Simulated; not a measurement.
# Barriers and T(E) in SiC/Zr, part 5 of 6

Aim: where the metal's Fermi level sits in the semiconductor's gap in SiC/Zr, and what the stack passes. The semiconductor is SiC zinc blende(111), undoped, with its far face capped by hydrogen, and the metal is Zr hcp(0001), in direct contact. After relaxation the nearest pair at the metal is Zr–Si at 3.08 Å, at a slant. The common net has a side of 3.097 Å, which strains the semiconductor by +0.0 % and the metal by -4.1 %, against typed lattice constants near PBE's. The first steps treat the bulk crystals alone.

PBE DFT, plane waves, PAW files (the session's first sound run).

So far. Step 4 (Relaxing the interfaces): The largest force component on a free atom ends at 0.032 eV/Å. At one or more of this run's solves the program warned of density in the dipole ramp over its bound, where dipole, forces and levels can be off. Step 5 (T(E) from the semiconductor into the metal, atomic …): The semiconductor's channels close between -1.00 and +0.45 eV. In the worse lead the potential repeats within 17 meV, which the program lets pass.

### Step 6. The contact's transmission, atomic planes in the barrier 10, gap between the electrodes 15.2 Å

Level of this step: PBE DFT, plane waves, PAW files; ballistic transmission by layer matching between semi-infinite leads.

System of this step: SiC/Zr. The cell holds 43 atoms: 15 C, 15 Si, 12 Zr and 1 H. Cell: a = 3.097 Å, b = 3.097 Å, c = 97.295 Å, α = 90.0°, β = 90.0°, γ = 120.0°. Regions: left electrode, 20 atoms (10 C and 10 Si); barrier, 10 atoms (5 C and 5 Si); right electrode, 12 atoms (12 Zr). Vacuum lies along c.

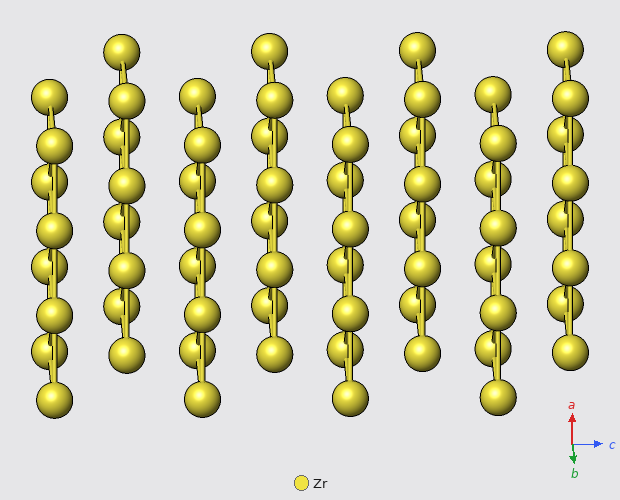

The cell of this step (carbon red, silicon blue, zirconium yellow, hydrogen grey). Drawn is a stretch of 19 Å of the 69 Å that the atoms span along c, seen along the normal of the ac plane, with neighbouring cells across it.

More semiconductor under the metal, by copies of a relaxed pair of planes.

input.yaml

```yaml
crystal:
  lattice:
    - [3.097, 0.0, 0.0]
    - [-1.5485, 2.6820806755, 0.0]
    - [0.0, 0.0, 97.2951870456]
  atoms:
    - { symbol: C, position: [0.66666667, 0.33333333, 0.1551978105] }
    - { symbol: Si, position: [0.0, 0.0, 0.1616946307] }
    - { symbol: C, position: [0.0, 0.0, 0.1811875075] }
    - { symbol: Si, position: [0.33333333, 0.66666667, 0.1876843277] }
    - { symbol: C, position: [0.33333333, 0.66666667, 0.2071772045] }
    - { symbol: Si, position: [0.66666667, 0.33333333, 0.2136740247] }
    - { symbol: C, position: [0.66666667, 0.33333333, 0.2331669015] }
    - { symbol: Si, position: [0.0, 0.0, 0.2396637217] }
    - { symbol: C, position: [0.0, 0.0, 0.2591565985] }
    - { symbol: Si, position: [0.33333333, 0.66666667, 0.2656534187] }
    - { symbol: C, position: [0.33333333, 0.66666667, 0.2851462955] }
    - { symbol: Si, position: [0.66666667, 0.33333333, 0.2916431157] }
    - { symbol: C, position: [0.66666667, 0.33333333, 0.3111359925] }
    - { symbol: Si, position: [0.0, 0.0, 0.3176328127] }
    - { symbol: C, position: [0.0, 0.0, 0.3371256895] }
    - { symbol: Si, position: [0.33333333, 0.66666667, 0.3436225097] }
    - { symbol: C, position: [0.33333333, 0.66666667, 0.3631153865] }
    - { symbol: Si, position: [0.66666667, 0.33333333, 0.3696122067] }
    - { symbol: C, position: [0.66666667, 0.33333333, 0.3891014418] }
    - { symbol: Si, position: [0.0, 0.0, 0.3955963684] }
    - { symbol: C, position: [0.0, 0.0, 0.4151076601] }
    - { symbol: Si, position: [0.33333333, 0.66666667, 0.4215986908] }
    - { symbol: C, position: [0.33333333, 0.66666667, 0.4411035274] }
    - { symbol: Si, position: [0.66666667, 0.33333333, 0.4475853777] }
    - { symbol: C, position: [0.66666667, 0.33333333, 0.4670875445] }
    - { symbol: Si, position: [0.0, 0.0, 0.4735693948] }
    - { symbol: C, position: [0.0, 0.0, 0.4930715616] }
    - { symbol: Si, position: [0.33333333, 0.66666667, 0.4995534119] }
    - { symbol: C, position: [0.33333333, 0.66666667, 0.5190555788] }
    - { symbol: Si, position: [0.66666667, 0.33333333, 0.526034925] }
    - { symbol: Zr, position: [0.0, 0.0, 0.5518407533] }
    - { symbol: Zr, position: [0.33333333, 0.66666667, 0.5786508046] }
    - { symbol: Zr, position: [0.0, 0.0, 0.606454692] }
    - { symbol: Zr, position: [0.33333333, 0.66666667, 0.6341939474] }
    - { symbol: Zr, position: [0.0, 0.0, 0.6619332028] }
    - { symbol: Zr, position: [0.33333333, 0.66666667, 0.6896724581] }
    - { symbol: Zr, position: [0.0, 0.0, 0.7174117135] }
    - { symbol: Zr, position: [0.33333333, 0.66666667, 0.7451509688] }
    - { symbol: Zr, position: [0.0, 0.0, 0.7728902242] }
    - { symbol: Zr, position: [0.33333333, 0.66666667, 0.8006294796] }
    - { symbol: Zr, position: [0.0, 0.0, 0.8283687349] }
    - { symbol: Zr, position: [0.33333333, 0.66666667, 0.8561079903] }
    - { symbol: H, position: [0.66666667, 0.33333333, 0.1438920097] }
kpoints:
  mp_grid: { grid: [12, 12, 1] }
scf:
  occupations: { method: fermi_dirac, width: 0.1 }
  max_iter: 150
hamiltonian:
  xc: pbe
efield:
  axis: 3
  dipole_correction: true
output:
  transmission:
    kmesh: [18, 18]
    e_range: [-2.5, 2.5]
    de: 0.05
    leads: [[8, 10], [36, 38]]
  dos: { projected: true, e_range: [-6, 5], de: 0.05 }
  write_potential: true
  write_density: true
  volumetric_format: npy
```

Run with:

```sh
$ dft run input.yaml --threads 4 --pin off --max-ram 12288MiB --backend cpu --events-out ev --progress --plain --runs-dir out
```

Numbers of over 12 decimals in the logs are rounded to 6 here.

The program printed:

```text
[...]
Crystal: 43 atoms, lattice volume = 808.173 Å³
Basis set: ecut = 420 eV, 15709 PW (Γ)
Bands: 176, of which v1, the nominal top of the filled ones, is band 133 counted from 1 (132 counted from 0)
Symmetry: 6 space group operations
[...]
k-points: 19 of 144 (time reversal used)
[...]
SCF iter   1: F=—  HF=-63527.904267 eV  |F-HF|=—  |Δ(HF+E_count)|=         —  Δρ=5.25e-3  dr2=2.55e1  ethr=1.77e-3  p=-0.087 e·Å  D=-1.95e-2 V/Å  ΔV_dip=1.90 eV  dr2_dipole=8.70e-1  V_vac-E_F(+/−)=4.57/2.67 eV  ⟨swp⟩=11.4  Hψ=19814  notcnv=0  defer=67
[...]
SCF iter  20: F=-63527.770281 eV  HF=-63527.770281 eV  |F-HF|=1.95e-8  |Δ(HF+E_count)|=   1.56e-8  Δρ=1.71e-6  dr2=5.67e-8  ethr=3.77e-11  p=-0.047 e·Å  D=-1.04e-2 V/Å  ΔV_dip=1.02 eV  dr2_dipole=1.02e-12  V_vac-E_F(+/−)=4.26/3.24 eV  ⟨swp⟩=18.7  Hψ=10485  notcnv=0
SCF 1 converged in 20 iterations: F = -63527.770281 eV  dr2 = 5.67e-8
[...]
transmission: 263 of 2627 steps passed
transmission: 526 of 2627 steps passed
[...]
transmission: 2627 of 2627 steps passed
[...]
SCF converged after 20 iterations
Free energy (F): -63527.770281 eV
[...]
Internal energy: -63527.270912 eV  (E = F + TS)
E sigma→0 (E₀):  -63527.520596 eV
Entropy (-TS):   -0.499368 eV (-11.613 meV/atom)
Fermi energy:    7.842759 eV
Dipole field:    D = -0.010435 V/Å  (p = -0.046604 e·Å, saw-weighted, corrected)
Work function:   Φ+ = 4.2579 eV   Φ− = 3.2427 eV
[...]
--- Band table (eV; the first three rows and the last of 19) ---
  k-point 0: bands = [... 129 lower, 8.1378, 8.1887, 8.3709, 8.5020, 8.8738, 8.8738, 8.8862, 8.8862, ... 39 higher]
  k-point 1: bands = [... 129 lower, 8.0789, 8.1127, 8.1367, 8.2145, 8.6204, 8.6461, 8.6718, 8.7185, ... 39 higher]
  k-point 2: bands = [... 129 lower, 7.8013, 7.8441, 7.9043, 7.9527, 8.1021, 8.1669, 8.2908, 8.3493, ... 39 higher]
  k-point 18: bands = [... 129 lower, 6.9912, 7.0418, 7.2615, 7.9456, 7.9517, 7.9603, 7.9619, 7.9731, ... 39 higher]
--- Transmission ---
  basis      : 73 plane waves across, 71 finite elements along
  points     : 37, standing for a mesh of 18 x 18
[...]
channels       : 0.000000e0 a spin
[...]
slowest decay  : 0.1638 /Å at (0.5000, 0.0000)
[...]
channels       : 6.820988e-1 a spin
[...]
slowest decay  : 0.0019 /Å at (0.1111, 0.1111)
  junction   : crystal 0 to crystal 1, 34.07 to 67.75 Å
    transmission   : 0.000000e0 a spin
[...]
```

Wall time 6.4 min (4 threads of Arm Neoverse V2, shared host); peak memory 4.7 GiB.

This step gave:

- free energy: -63527.7703 eV
- Fermi energy: 7.843 eV
- potential step in the lower lead: 2.8 meV
- work function, upper face: 4.258 eV
- work function, lower face: 3.243 eV
- dipole moment: -0.04660 e·Å
- dipole field: -0.01043 V/Å

One spin. Table of transmission, zone mean by energy, zero at the Fermi level:

| energy (eV) | transmission, zone mean |
| --- | --- |
| -2.5000 | 0.512 |
| -2.2500 | 0.425 |
| -2.2000 | 0.446 |
| -2.0000 | 0.279 |
| -1.7500 | 0.110 |
| -1.5000 | 0.0114 |
| -1.2500 | 0 |
| -1.0000 | 0 |
| -0.7500 | 0 |
| -0.5000 | 0 |
| -0.2500 | 0 |
| 0.0000 | 0 |
| 0.2500 | 0 |
| 0.5000 | 0.00848 |
| 0.7000 | 0.0607 |
| 0.7500 | 0.0450 |
| 1.0000 | 0.0482 |
| 1.2500 | 0.139 |
| 1.5000 | 0.149 |
| 1.5500 | 0.154 |
| 1.7500 | 0.125 |
| 2.0000 | 0.119 |
| 2.2500 | 0.0956 |
| 2.5000 | 0.0963 |

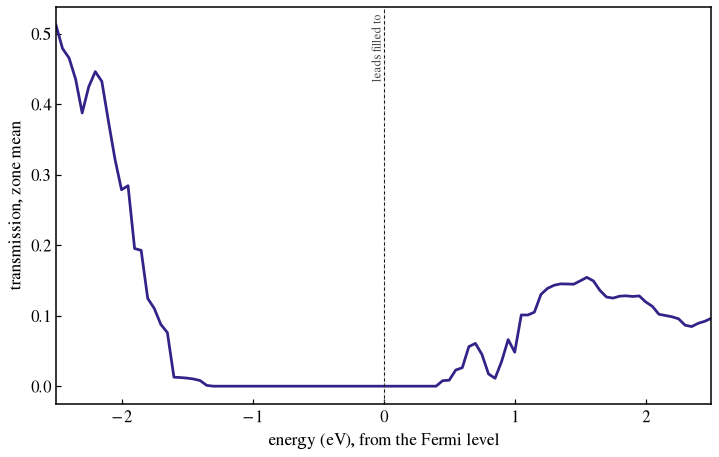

Transmission, zone mean, plotted against energy.

One spin. Table of open channels, zone mean by energy, zero at the Fermi level:

```
energy (eV)  lower lead  upper lead
     -2.500        1.52        1.01
     -2.000        1.05        0.75
     -1.500       0.472       0.645
     -1.000      0.0648       0.917
     -0.500           0        1.19
      0.000           0       0.682
      0.500     0.00926        1.27
      1.000       0.120       0.880
      1.500       0.306        1.02
      2.000       0.398        1.29
      2.500       0.602        1.18
```

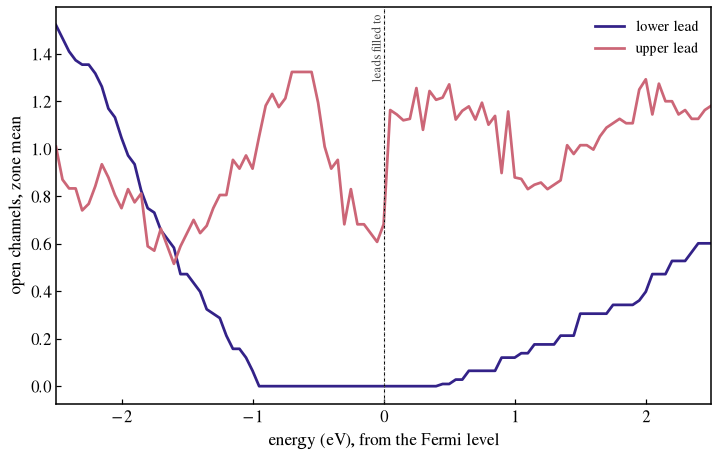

Open channels, zone mean against energy.

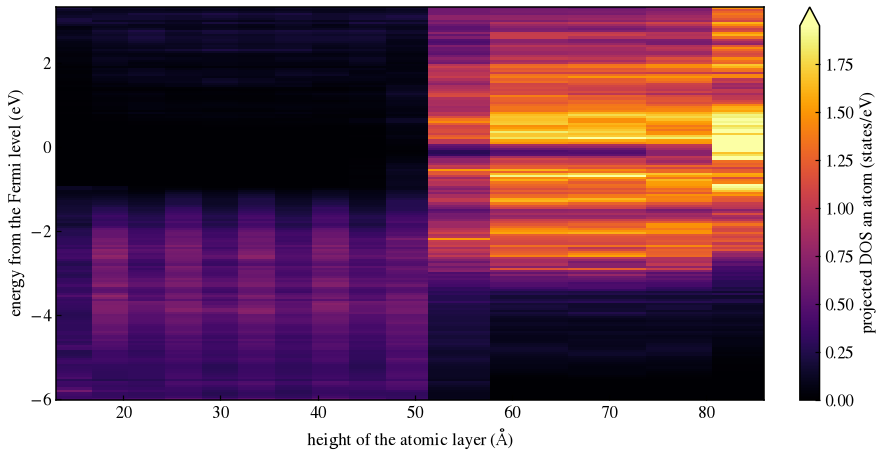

Projected DOS an atom over height of the atomic layer and energy from the Fermi level. Layers: H C Si C Si C Si C Si C Si C Si C Si C Si C Si C Si C Si C Si C Si C Si C Si Zr Zr Zr Zr Zr Zr Zr Zr Zr Zr Zr Zr; projections on atoms miss part of the total, and the computed bands can run out at the top of the range; a column is the mean of 3 neighbouring layers, the last of those left over.

The semiconductor's channels close between -1.00 and +0.45 eV. In the worse lead the potential repeats within 17 meV, which the program lets pass.

### Step 7. T(E) from the semiconductor into the metal, atomic planes in the barrier 14, gap between the electrodes 20.26 Å

System of this step: SiC/Zr. The cell holds 47 atoms: 17 C, 17 Si, 12 Zr and 1 H. Cell: a = 3.097 Å, b = 3.097 Å, c = 102.351 Å, α = 90.0°, β = 90.0°, γ = 120.0°. Regions: left electrode, 20 atoms (10 C and 10 Si); barrier, 14 atoms (7 C and 7 Si); right electrode, 12 atoms (12 Zr). Vacuum lies along c.

More semiconductor under the metal, by copies of a relaxed pair of planes.

input.yaml

```yaml
crystal:
  lattice:
    - [3.097, 0.0, 0.0]
    - [-1.5485, 2.6820806755, 0.0]
    - [0.0, 0.0, 102.3514266567]
  atoms:
    - { symbol: C, position: [0.66666667, 0.33333333, 0.1475309187] }
    - { symbol: Si, position: [0.0, 0.0, 0.1537067909] }
    - { symbol: C, position: [0.0, 0.0, 0.1722367045] }
    - { symbol: Si, position: [0.33333333, 0.66666667, 0.1784125768] }
    - { symbol: C, position: [0.33333333, 0.66666667, 0.1969424904] }
    - { symbol: Si, position: [0.66666667, 0.33333333, 0.2031183626] }
    - { symbol: C, position: [0.66666667, 0.33333333, 0.2216482763] }
    - { symbol: Si, position: [0.0, 0.0, 0.2278241485] }
    - { symbol: C, position: [0.0, 0.0, 0.2463540621] }
    - { symbol: Si, position: [0.33333333, 0.66666667, 0.2525299344] }
    - { symbol: C, position: [0.33333333, 0.66666667, 0.271059848] }
    - { symbol: Si, position: [0.66666667, 0.33333333, 0.2772357203] }
    - { symbol: C, position: [0.66666667, 0.33333333, 0.2957656339] }
    - { symbol: Si, position: [0.0, 0.0, 0.3019415061] }
    - { symbol: C, position: [0.0, 0.0, 0.3204714198] }
    - { symbol: Si, position: [0.33333333, 0.66666667, 0.326647292] }
    - { symbol: C, position: [0.33333333, 0.66666667, 0.3451772056] }
    - { symbol: Si, position: [0.66666667, 0.33333333, 0.3513530779] }
    - { symbol: C, position: [0.66666667, 0.33333333, 0.3698795298] }
    - { symbol: Si, position: [0.0, 0.0, 0.376053602] }
    - { symbol: C, position: [0.0, 0.0, 0.3946010208] }
    - { symbol: Si, position: [0.33333333, 0.66666667, 0.4007713895] }
    - { symbol: C, position: [0.33333333, 0.66666667, 0.4193126721] }
    - { symbol: Si, position: [0.66666667, 0.33333333, 0.425474314] }
    - { symbol: C, position: [0.66666667, 0.33333333, 0.4440130587] }
    - { symbol: Si, position: [0.0, 0.0, 0.4501747006] }
    - { symbol: C, position: [0.0, 0.0, 0.4687134453] }
    - { symbol: Si, position: [0.33333333, 0.66666667, 0.4748750871] }
    - { symbol: C, position: [0.33333333, 0.66666667, 0.4934138319] }
    - { symbol: Si, position: [0.66666667, 0.33333333, 0.4995754737] }
    - { symbol: C, position: [0.66666667, 0.33333333, 0.5181142184] }
    - { symbol: Si, position: [0.0, 0.0, 0.5242758603] }
    - { symbol: C, position: [0.0, 0.0, 0.542814605] }
    - { symbol: Si, position: [0.33333333, 0.66666667, 0.5494491662] }
    - { symbol: Zr, position: [0.66666667, 0.33333333, 0.5739801666] }
    - { symbol: Zr, position: [0.0, 0.0, 0.5994657806] }
    - { symbol: Zr, position: [0.66666667, 0.33333333, 0.6258961345] }
    - { symbol: Zr, position: [0.0, 0.0, 0.6522650492] }
    - { symbol: Zr, position: [0.66666667, 0.33333333, 0.6786339639] }
    - { symbol: Zr, position: [0.0, 0.0, 0.7050028786] }
    - { symbol: Zr, position: [0.66666667, 0.33333333, 0.7313717933] }
    - { symbol: Zr, position: [0.0, 0.0, 0.757740708] }
    - { symbol: Zr, position: [0.66666667, 0.33333333, 0.7841096227] }
    - { symbol: Zr, position: [0.0, 0.0, 0.8104785374] }
    - { symbol: Zr, position: [0.66666667, 0.33333333, 0.8368474521] }
    - { symbol: Zr, position: [0.0, 0.0, 0.8632163668] }
    - { symbol: H, position: [0.66666667, 0.33333333, 0.1367836332] }
kpoints:
  mp_grid: { grid: [12, 12, 1] }
scf:
  occupations: { method: fermi_dirac, width: 0.1 }
  max_iter: 150
hamiltonian:
  xc: pbe
efield:
  axis: 3
  dipole_correction: true
output:
  transmission:
    kmesh: [18, 18]
    e_range: [-2.5, 2.5]
    de: 0.05
    leads: [[8, 10], [40, 42]]
  dos: { projected: true, e_range: [-6, 5], de: 0.05 }
  write_potential: true
  write_density: true
  volumetric_format: npy
```

The program printed:

```text
[...]
Crystal: 47 atoms, lattice volume = 850.172 Å³
Basis set: ecut = 420 eV, 16543 PW (Γ)
Bands: 188, of which v1, the nominal top of the filled ones, is band 141 counted from 1 (140 counted from 0)
Symmetry: 6 space group operations
[...]
k-points: 19 of 144 (time reversal used)
[...]
points     : 37, standing for a mesh of 18 x 18
[...]
channels       : 0.000000e0 a spin
[...]
slowest decay  : 0.1621 /Å at (0.5000, 0.0000)
[...]
channels       : 6.820988e-1 a spin
[...]
slowest decay  : 0.0019 /Å at (0.1111, 0.1111)
  junction   : crystal 0 to crystal 1, 36.59 to 72.81 Å
    transmission   : 0.000000e0 a spin
[...]
[key lines of the parts left out:]
SCF converged after 21 iterations
Free energy (F): -65302.090821 eV
Fermi energy:    7.965542 eV
Dipole field:    D = -0.010059 V/Å  (p = -0.047262 e·Å, saw-weighted, corrected)
Work function:   Φ+ = 4.2620 eV   Φ− = 3.2324 eV
```

Wall time 7.2 min (4 threads); peak memory 5.2 GiB.

One spin. The transmission, zone mean by energy, zero at the Fermi level:

| energy (eV) | transmission, zone mean |
| --- | --- |
| -2.500 | 0.514 |
| -2.200 | 0.446 |
| -2.000 | 0.278 |
| -1.500 | 0.0118 |
| -1.000 | 0 |
| -0.500 | 0 |
| 0.000 | 0 |
| 0.500 | 0.00835 |
| 0.700 | 0.0610 |
| 1.000 | 0.0473 |
| 1.500 | 0.151 |
| 2.000 | 0.119 |
| 2.500 | 0.0955 |

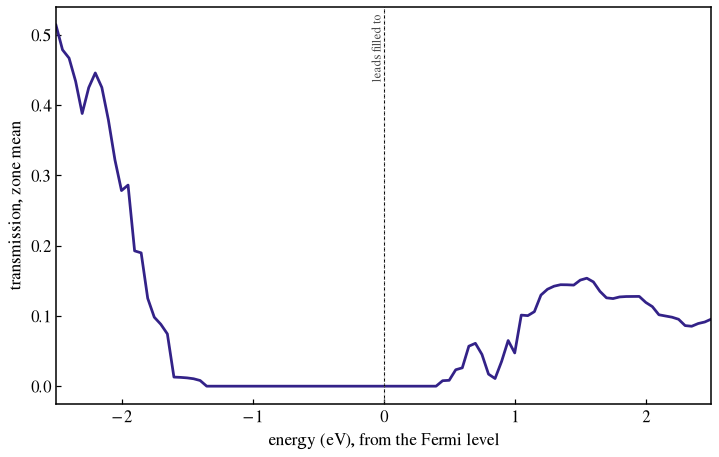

Transmission, zone mean against energy.

The semiconductor's channels close between -1.00 and +0.40 eV. In the worse lead the potential repeats within 17 meV, which the program lets pass.

### Step 8. Side by side

Times are for 4 threads of Arm Neoverse V2, shared host. Results by setting:

```
no.  gap between the electrodes (Å)  potential step in the lower lead (meV)     time  memory (GiB)
  1                           10.15                                     0.9  5.3 min           4.2
  2                            15.2                                     2.8  6.4 min           4.7
  3                           20.26                                     4.9  7.2 min           5.2
```

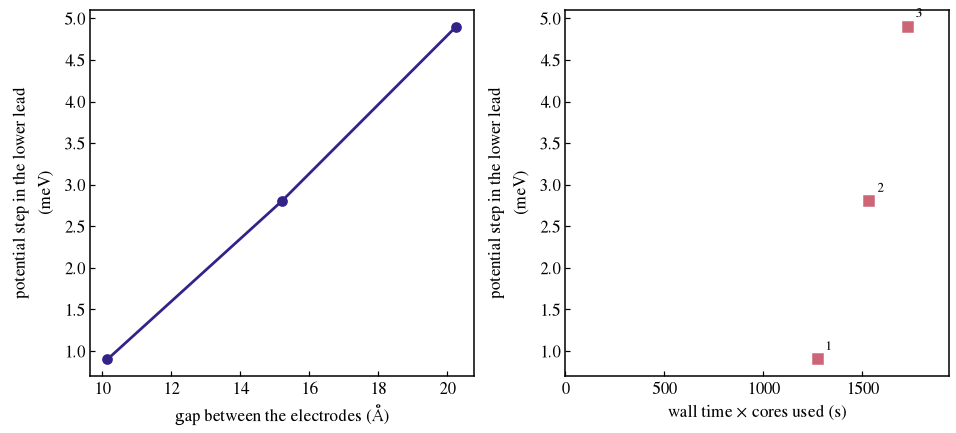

The series as plots; the last panel sets the first result against cost, with the runs numbered as in the table.

The runs together. Table of transmission, zone mean by energy, zero at the Fermi level:

```
energy (eV)    10.15     15.2    20.26
    -2.5000    0.509    0.512    0.514
    -2.2500    0.426    0.425    0.425
    -2.2000    0.447    0.446    0.446
    -2.0000    0.278    0.279    0.278
    -1.7500    0.115    0.110   0.0982
    -1.5000   0.0114   0.0114   0.0118
    -1.2500        0        0        0
    -1.0000        0        0        0
    -0.7500        0        0        0
    -0.5000        0        0        0
    -0.2500        0        0        0
     0.0000        0        0        0
     0.2500        0        0        0
     0.5000  0.00841  0.00848  0.00835
     0.7000   0.0594   0.0607   0.0610
     0.7500   0.0438   0.0450   0.0452
     1.0000   0.0480   0.0482   0.0473
     1.2500    0.138    0.139    0.138
     1.5000    0.146    0.149    0.151
     1.5500    0.153    0.154    0.154
     1.7500    0.124    0.125    0.125
     2.0000    0.120    0.119    0.119
     2.2500   0.0960   0.0956   0.0953
     2.5000   0.0969   0.0963   0.0955
```

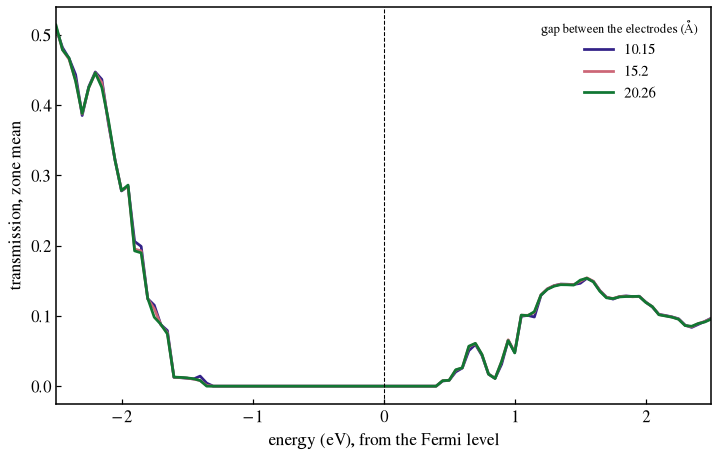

Transmission, zone mean, plotted against energy.

(Continued in part 6 of 6.)

[Logs are printed without paths, hosts, clocks, repeated set-up lines and the standing remarks that a program may print on its own settings, such as how far it seeks lower states.]

[Hosts, paths, dates, database ids (printed as entryN), source tags and the programs' standing remarks are cut or masked in the printed files.]
